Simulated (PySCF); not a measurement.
## Run report: C3H9P (charge +1), geometry relaxation (part 1 of 3)

C3H9P, charge +1, multiplicity 2, computed with HF/3-21G, UHF (PySCF 2.14.0).

The atoms were displaced at random from an optimised geometry. The geometry is that of the parent species in another charge or spin state. Figures and captions count atoms from 1; the log counts them from 0 in places.

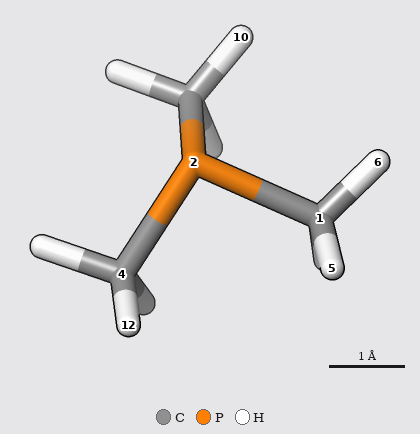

*The input geometry (stick view, seen at a tilt; atoms are numbered from 1 in the order of the input).*

Bond lengths as drawn: C–H 1.04 to 1.14 Å and C–P 1.85 to 1.87 Å.

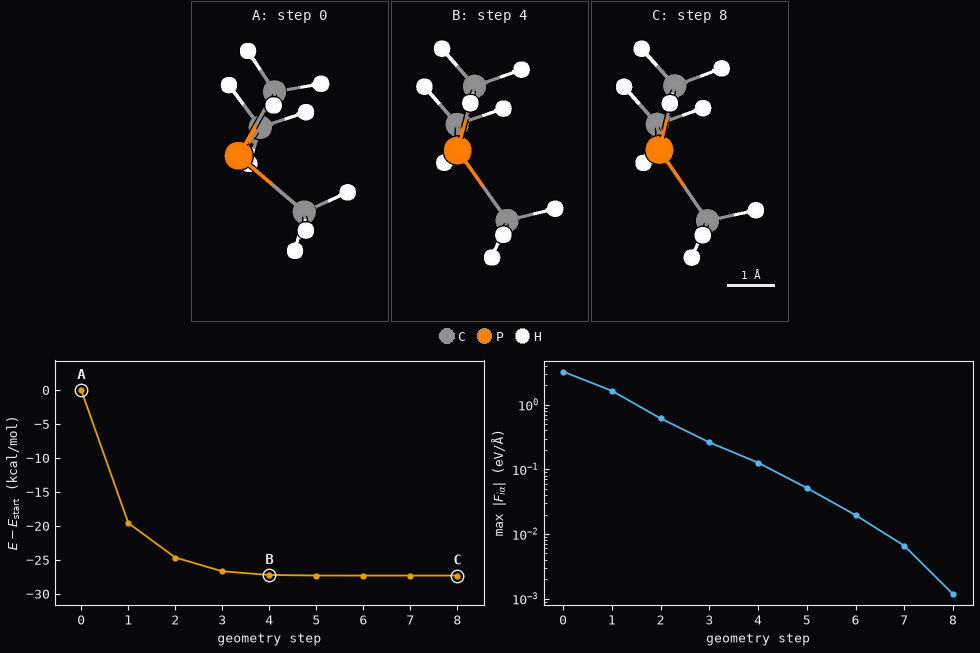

*Frames of the relaxation (ball-and-stick view, seen at an oblique angle) above the curves, on which the letters mark them (steps are counted from 0).*

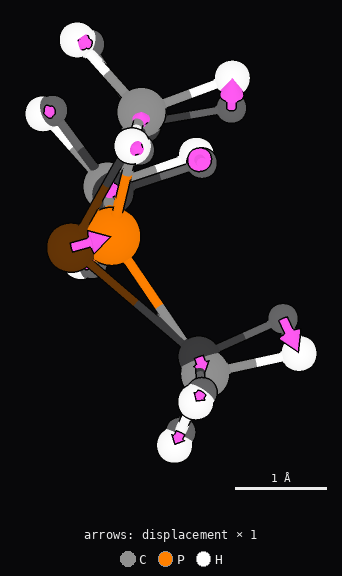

*Start (faint) and end (solid) with the displacements as pink arrows, at true length (ball-and-stick view, seen at an oblique angle). The two geometries are laid on each other by the best rigid fit.*

P2 moves most after the best rigid fit: 0.47 Å. Largest moves by element: P 0.47 Å, H 0.44 Å, C 0.20 Å. Among the contacts that change: C4–H11 1.144 → 1.081 Å, C4–H13 1.036 → 1.084 Å, C3–H9 1.055 → 1.081 Å, C1–H7 1.062 → 1.084 Å. Among the angles that change: C1–P2–C3 96.0° → 113.9°, C1–P2–C4 96.9° → 113.9°, C3–P2–C4 98.2° → 113.9°. After 8 geometry steps the energy has fallen by 27.3 kcal/mol. The largest force component goes from 3.2 to 0.0012 eV/Å. (Atoms are counted from 1 in the order of the input.)

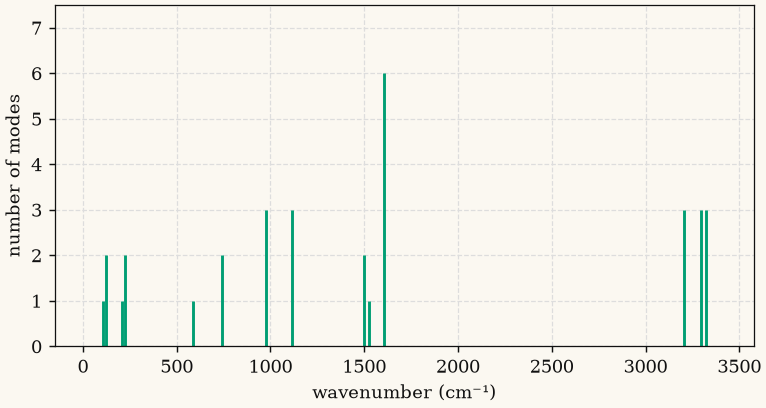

*Harmonic vibrational wavenumbers from the force constants; neighbouring modes closer than 15 cm⁻¹ are counted in one stick.*

33 modes from 106 to 3321 cm⁻¹, none imaginary.

The input and output of the run follow.

## Input (job.py)
```python
from pyscf import gto, scf, symm
from pyscf.hessian import thermo
from pyscf.geomopt.geometric_solver import kernel as optimise

mol = gto.Mole()
mol.atom = '''
C     -0.945967     2.676997    -1.043643
P      1.254825    -0.071717    -1.319499
C      2.236568    -0.102143     2.072950
C     -1.182908    -2.581485    -1.155796
H     -1.941578     2.838654    -2.811708
H      0.093407     4.443400    -0.805853
H     -2.300658     2.426951     0.415298
H      0.647280    -0.006574     3.284017
H      3.267701    -1.769934     2.430224
H      3.425669     1.513525     2.396422
H     -0.066930    -4.417696    -0.916540
H     -2.163761    -2.565683    -2.934728
H     -2.338457    -2.378494     0.410815
'''
mol.spin = 1
mol.verbose = 3
mol.charge = 1
mol.max_memory = 1860
mol.basis = '3-21g'
mol.unit = 'bohr'
mol.build()

calc0 = scf.UHF(mol)
calc0.conv_tol = 1e-10
calc0 = calc0.newton()
converged, mol_eq = optimise(calc0, maxsteps=80)
print('converged:', converged)
print(mol_eq.tostring())

calc0.reset(mol_eq)
mol = mol_eq
calc0.kernel()
e_tot = calc0.e_tot
print('E = %.10f Eh' % e_tot)
hess = calc0.Hessian().kernel()
modes = thermo.harmonic_analysis(mol, hess)
thermo.dump_normal_mode(mol, modes)
symm.geom.TOLERANCE = 1e-3  # for the symmetry number
th = thermo.thermo(calc0, modes['freq_au'], 298.15, 101325)
thermo.dump_thermo(mol, th)
```

Launch command:
```bash
OMP_NUM_THREADS=1 python job.py
```

## Output
```
#|     Arguments passed to driver run_optimizer():      |#
customengine              <pyscf.geomopt.geometric_solver.PySCFEngine object>
maxiter                   80
----------------------------------------------------------
Custom engine selected.
Bonds will be generated from interatomic distances less than 1.20 times sum of covalent radii
39 internal coordinates being used (instead of 39 Cartesians)
Internal coordinate system (atoms numbered from 1):
Distance 1-2
Distance 1-5
Distance 1-6
Distance 1-7
Distance 2-3
Distance 2-4
Distance 3-8
Distance 3-9
Distance 3-10
Distance 4-11
Distance 4-12
Distance 4-13
Angle 2-1-5
Angle 2-1-6
Angle 2-1-7
Angle 5-1-6
Angle 5-1-7
Angle 6-1-7
Angle 1-2-3
Angle 1-2-4
Angle 3-2-4
Angle 2-3-8
Angle 2-3-9
Angle 2-3-10
Angle 8-3-9
Angle 8-3-10
Angle 9-3-10
Angle 2-4-11
Angle 2-4-12
Angle 2-4-13
Angle 11-4-12
Angle 11-4-13
Angle 12-4-13
Dihedral 5-1-2-3
Dihedral 5-1-2-4
Dihedral 6-1-2-3
Dihedral 6-1-2-4
Dihedral 7-1-2-3
Dihedral 7-1-2-4
Dihedral 1-2-3-8
Dihedral 1-2-3-9
Dihedral 1-2-3-10
Dihedral 4-2-3-8
Dihedral 4-2-3-9
Dihedral 4-2-3-10
Dihedral 1-2-4-11
Dihedral 1-2-4-12
Dihedral 1-2-4-13
Dihedral 3-2-4-11
Dihedral 3-2-4-12
Dihedral 3-2-4-13
Translation-X 1-13
Translation-Y 1-13
Translation-Z 1-13
Rotation-A 1-13
Rotation-B 1-13
Rotation-C 1-13
<class 'geometric.internal.Distance'> : 12
<class 'geometric.internal.Angle'> : 21
<class 'geometric.internal.Dihedral'> : 18
<class 'geometric.internal.TranslationX'> : 1
<class 'geometric.internal.TranslationY'> : 1
<class 'geometric.internal.TranslationZ'> : 1
<class 'geometric.internal.RotationA'> : 1
<class 'geometric.internal.RotationB'> : 1
<class 'geometric.internal.RotationC'> : 1
> ===== Optimization Info: ====
> Job type: Energy minimization
> Maximum number of optimization cycles: 80
> Initial / maximum trust radius (Angstrom): 0.100 / 0.300
> Convergence Criteria:
> Will converge when all 5 criteria are reached:
>  |Delta-E| < 1.00e-06
>  RMS-Grad  < 3.00e-04
>  Max-Grad  < 4.50e-04
>  RMS-Disp  < 1.20e-03
>  Max-Disp  < 1.80e-03
> === End Optimization Info ===

Geometry optimization cycle 1
Cartesian coordinates (Angstrom)
 Atom        New coordinates             dX        dY        dZ
   C  -0.500584   1.416606  -0.552272    0.000000  0.000000  0.000000
   P   0.664025  -0.037951  -0.698249    0.000000  0.000000  0.000000
   C   1.183541  -0.054052   1.096958    0.000000  0.000000  0.000000
   C  -0.625968  -1.366063  -0.611621    0.000000  0.000000  0.000000
   H  -1.027439   1.502151  -1.487892    0.000000  0.000000  0.000000
   H   0.049429   2.351346  -0.426439    0.000000  0.000000  0.000000
   H  -1.217456   1.284287   0.219766    0.000000 -0.000000  0.000000
   H   0.342526  -0.003479   1.737827   -0.000000  0.000000  0.000000
   H   1.729193  -0.936609   1.286019    0.000000  0.000000  0.000000
   H   1.812786   0.800923   1.268132    0.000000 -0.000000  0.000000
   H  -0.035418  -2.337744  -0.485012    0.000000  0.000000  0.000000
   H  -1.145013  -1.357701  -1.552991    0.000000  0.000000  0.000000
   H  -1.237458  -1.258645   0.217394    0.000000  0.000000  0.000000

WARN: HOMO -0.245556222863728 >= LUMO -0.245556222863728

converged SCF energy = -456.894147597678  <S^2> = 0.75362914  2S+1 = 2.0036259
--------------- SecondOrderUHF_Scanner gradients ---------------
         x                y                z
0 C    -0.0201426977    -0.0368456036     0.0484810633
1 P     0.0497357094    -0.0147610998    -0.0600283404
2 C    -0.0440135983    -0.0090699578     0.0144552572
3 C    -0.0605889172     0.0631411684     0.0515070910
4 H     0.0057122276    -0.0031199963     0.0029267166
5 H     0.0039724354     0.0064895031    -0.0037679971
6 H     0.0027239263     0.0108659481    -0.0158144111
7 H     0.0209581430    -0.0008383823    -0.0017990822
8 H    -0.0120609596     0.0158694159    -0.0087211567
9 H    -0.0041256722    -0.0021576945    -0.0054709032
10 H     0.0276429216    -0.0239635676     0.0081940049
11 H     0.0093632369     0.0087194360    -0.0014465386
12 H     0.0208232447    -0.0143291696    -0.0285157037
----------------------------------------------
cycle 1: E = -456.894147598  dE = -456.894  norm(grad) = 0.165644
Step    0 : Gradient = 4.594e-02/1.015e-01 (rms/max) Energy = -456.8941475977
Hessian Eigenvalues: 2.30000e-02 2.30000e-02 2.30000e-02 ... 3.87125e-01 3.92331e-01 4.19212e-01

Geometry optimization cycle 2
Cartesian coordinates (Angstrom)
 Atom        New coordinates             dX        dY        dZ
   C  -0.530765   1.505628  -0.599798   -0.030181  0.089022 -0.047526
   P   0.585446  -0.016059  -0.604745   -0.078578  0.021892  0.093503
   C   1.261957  -0.050296   1.160569    0.078416  0.003756  0.063611
   C  -0.639070  -1.453429  -0.655155   -0.013102 -0.087366 -0.043534
   H  -1.049118   1.594286  -1.547381   -0.021679  0.092135 -0.059489
   H   0.036882   2.418494  -0.467142   -0.012547  0.067148 -0.040703
   H  -1.253580   1.372415   0.189305   -0.036124  0.088128 -0.030461
   H   0.405805  -0.015333   1.815390    0.063279 -0.011854  0.077563
   H   1.837907  -0.943777   1.339527    0.108714 -0.007168  0.053508
   H   1.893902   0.809190   1.335990    0.081116  0.008268  0.067858
   H  -0.096435  -2.398563  -0.554113   -0.061018 -0.060819 -0.069101
   H  -1.170820  -1.470581  -1.593571   -0.025807 -0.112880 -0.040579
   H  -1.289947  -1.348907   0.192743   -0.052489 -0.090262 -0.024651
converged SCF energy = -456.925311837214  <S^2> = 0.75338667  2S+1 = 2.0033838
--------------- SecondOrderUHF_Scanner gradients ---------------
         x                y                z
0 C    -0.0084850947    -0.0091553498     0.0225737308
1 P     0.0299342463    -0.0028607561    -0.0318625731
2 C    -0.0169513787    -0.0013308632     0.0091896919
3 C    -0.0232965866     0.0181271020     0.0142904745
4 H     0.0005052385     0.0030516675    -0.0011300089
5 H    -0.0008668304     0.0032527131    -0.0045568027
6 H     0.0000611756     0.0015086584    -0.0045952894
7 H     0.0040367502     0.0003574119    -0.0011863402
8 H     0.0006578764     0.0026675109     0.0003426862
9 H     0.0011319679    -0.0007963566     0.0005300970
10 H     0.0035550076    -0.0074522598     0.0009641518
11 H     0.0036071639    -0.0025454995    -0.0013077369
12 H     0.0061104639    -0.0048239790    -0.0032520810
----------------------------------------------
cycle 2: E = -456.925311837  dE = -0.0311642  norm(grad) = 0.0654942
Step    1 : Displace = 1.075e-01/1.241e-01 (rms/max) Trust = 1.000e-01 (=) Grad = 1.816e-02/4.381e-02 (rms/max) E (change) = -456.9253118372 (-3.116e-02) Quality = 0.882
Hessian Eigenvalues: 2.30000e-02 2.30000e-02 2.30005e-02 ... 3.85884e-01 3.93410e-01 4.14398e-01

Geometry optimization cycle 3
Cartesian coordinates (Angstrom)
 Atom        New coordinates             dX        dY        dZ
   C  -0.551159   1.536234  -0.622570   -0.020394  0.030606 -0.022772
   P   0.500373  -0.007801  -0.515872   -0.085073  0.008259  0.088874
   C   1.282510  -0.050352   1.186485    0.020553 -0.000056  0.025915
   C  -0.638815  -1.488446  -0.658579    0.000255 -0.035017 -0.003424
   H  -1.042359   1.585836  -1.584838    0.006759 -0.008450 -0.037457
   H   0.062518   2.412300  -0.475459    0.025637 -0.006193 -0.008317
   H  -1.286969   1.447894   0.169838   -0.033389  0.075479 -0.019467
   H   0.457368  -0.029935   1.891493    0.051563 -0.014603  0.076103
   H   1.861246  -0.954990   1.309432    0.023339 -0.011213 -0.030095
   H   1.913512   0.816350   1.323168    0.019610  0.007160 -0.012821
   H  -0.070276  -2.397816  -0.571662    0.026160  0.000747 -0.017549
   H  -1.156482  -1.462993  -1.605923    0.014338  0.007587 -0.012353
   H  -1.339303  -1.403212   0.166107   -0.049356 -0.054305 -0.026636
converged SCF energy = -456.933417714956  <S^2> = 0.75407903  2S+1 = 2.0040749
--------------- SecondOrderUHF_Scanner gradients ---------------
         x                y                z
0 C    -0.0043455777     0.0015145810     0.0055559300
1 P     0.0106360457     0.0005358899    -0.0119254836
2 C    -0.0036802047    -0.0003399040     0.0058693968
3 C    -0.0047106318    -0.0039302529     0.0041537114
4 H     0.0002057376    -0.0004305576    -0.0010582272
5 H     0.0007139600    -0.0008359603    -0.0005603159
6 H     0.0008196785    -0.0026602408     0.0005920314
7 H    -0.0020453022     0.0001931572    -0.0016885316
8 H     0.0004385208    -0.0005044715    -0.0006286009
9 H     0.0001280419     0.0004635678    -0.0009780820
10 H    -0.0008280125     0.0032479711    -0.0003867484
11 H     0.0013328839     0.0006793027    -0.0005121973
12 H     0.0013348604     0.0020669175     0.0015671173
----------------------------------------------
cycle 3: E = -456.933417715  dE = -0.00810588  norm(grad) = 0.0212871
Step    2 : Displace = 6.027e-02/1.233e-01 (rms/max) Trust = 1.414e-01 (+) Grad = 5.904e-03/1.599e-02 (rms/max) E (change) = -456.9334177150 (-8.106e-03) Quality = 1.313
Hessian Eigenvalues: 2.29987e-02 2.30000e-02 2.30005e-02 ... 3.86706e-01 3.93723e-01 4.16493e-01

Geometry optimization cycle 4
Cartesian coordinates (Angstrom)
 Atom        New coordinates             dX        dY        dZ
   C  -0.567213   1.564209  -0.632826   -0.016054  0.027975 -0.010256
   P   0.426381  -0.004756  -0.437768   -0.073992  0.003044  0.078104
   C   1.299466  -0.049951   1.210739    0.016956  0.000400  0.024254
   C  -0.647362  -1.515609  -0.663632   -0.008547 -0.027163 -0.005053
   H  -1.027791   1.589357  -1.607958    0.014568  0.003521 -0.023121
   H   0.074115   2.421553  -0.494869    0.011596  0.009253 -0.019410
   H  -1.337482   1.566234   0.133706   -0.050513  0.118340 -0.036132
   H   0.543152  -0.038410   1.990797    0.085785 -0.008475  0.099303
   H   1.882544  -0.955876   1.289099    0.021298 -0.000886 -0.020333
   H   1.939129   0.813660   1.314880    0.025617 -0.002690 -0.008288
   H  -0.048677  -2.411353  -0.590353    0.021599 -0.013537 -0.018691
   H  -1.144490  -1.471443  -1.621994    0.011992 -0.008450 -0.016071
   H  -1.399610  -1.504545   0.121800   -0.060306 -0.101333 -0.044307
converged SCF energy = -456.936639585269  <S^2> = 0.75518569  2S+1 = 2.005179
--------------- SecondOrderUHF_Scanner gradients ---------------
         x                y                z
0 C    -0.0005348870     0.0015287831    -0.0020007712
1 P     0.0050443253     0.0001458100    -0.0050855502
2 C     0.0004082398     0.0004383495     0.0005701203
3 C     0.0016507494    -0.0024168179     0.0000413906
4 H    -0.0001179629    -0.0006340702     0.0014683672
5 H    -0.0006481323    -0.0007812741     0.0012304821
6 H    -0.0003135453    -0.0002327729     0.0010215024
7 H    -0.0009183139    -0.0000971482     0.0004681775
8 H    -0.0008376196     0.0000205131     0.0000926168
9 H    -0.0007884595    -0.0002865921     0.0002942764
10 H    -0.0000481504     0.0002853347     0.0003123350
11 H    -0.0012562066     0.0007288573     0.0010189833
12 H    -0.0016400370     0.0013010276     0.0005680696
----------------------------------------------
cycle 4: E = -456.936639585  dE = -0.00322187  norm(grad) = 0.00917206
Step    3 : Displace = 7.332e-02/1.338e-01 (rms/max) Trust = 2.000e-01 (+) Grad = 2.544e-03/7.164e-03 (rms/max) E (change) = -456.9366395853 (-3.222e-03) Quality = 1.321
Hessian Eigenvalues: 2.29695e-02 2.30000e-02 2.30006e-02 ... 3.86632e-01 3.94151e-01 4.16618e-01

Geometry optimization cycle 5
Cartesian coordinates (Angstrom)
 Atom        New coordinates             dX        dY        dZ
   C  -0.578615   1.576503  -0.630520   -0.011403  0.012294  0.002306
   P   0.373401  -0.003876  -0.382281   -0.052980  0.000881  0.055487
   C   1.304929  -0.050966   1.227193    0.005463 -0.001015  0.016454
   C  -0.660024  -1.525377  -0.663760   -0.012662 -0.009768 -0.000129
   H  -1.013062   1.584709  -1.619826    0.014729 -0.004648 -0.011867
   H   0.087238   2.419838  -0.511072    0.013123 -0.001715 -0.016203
   H  -1.368015   1.634362   0.112814   -0.030533  0.068128 -0.020892
   H   0.595554  -0.040570   2.048814    0.052402 -0.002160  0.058017
   H   1.895085  -0.955568   1.274415    0.012541  0.000308 -0.014684
   H   1.951490   0.812282   1.297923    0.012361 -0.001377 -0.016958
   H  -0.035555  -2.404102  -0.601764    0.013121  0.007251 -0.011411
   H  -1.126759  -1.471319  -1.637843    0.017731  0.000125 -0.015848
   H  -1.433503  -1.572847   0.097529   -0.033894 -0.068302 -0.024271
converged SCF energy = -456.937511287907  <S^2> = 0.75611057  2S+1 = 2.0061013
--------------- SecondOrderUHF_Scanner gradients ---------------
         x                y                z
0 C     0.0003656369    -0.0006470333    -0.0011524277
1 P     0.0016259688    -0.0000708625    -0.0011079586
2 C    -0.0004265970     0.0003116866    -0.0011960225
3 C     0.0024665391    -0.0002899499     0.0000515944
4 H    -0.0002565336    -0.0003817804     0.0004299793
5 H     0.0000029899    -0.0000365149     0.0008288193
6 H    -0.0004028444     0.0002476671     0.0005602408
7 H    -0.0002019336    -0.0001263201     0.0004994268
8 H    -0.0003932759    -0.0002172262     0.0001210595
9 H    -0.0002989889     0.0000558351     0.0001766989
10 H    -0.0003856088     0.0007025171     0.0003243452
11 H    -0.0009876507     0.0003109532     0.0002318308
12 H    -0.0011077018     0.0001410283     0.0002324138
----------------------------------------------
cycle 5: E = -456.937511288  dE = -0.000871703  norm(grad) = 0.00436804
Step    4 : Displace = 4.625e-02/7.991e-02 (rms/max) Trust = 2.828e-01 (+) Grad = 1.211e-03/2.484e-03 (rms/max) E (change) = -456.9375112879 (-8.717e-04) Quality = 1.263
Hessian Eigenvalues: 2.00767e-02 2.30000e-02 2.30005e-02 ... 3.86375e-01 3.94086e-01 4.15552e-01
```

Time and hardware: the PySCF run behind this (13 atoms in its input) took 35 s of wall time on one thread of Arm Neoverse V1. The host was shared with other jobs, which can slow a run.
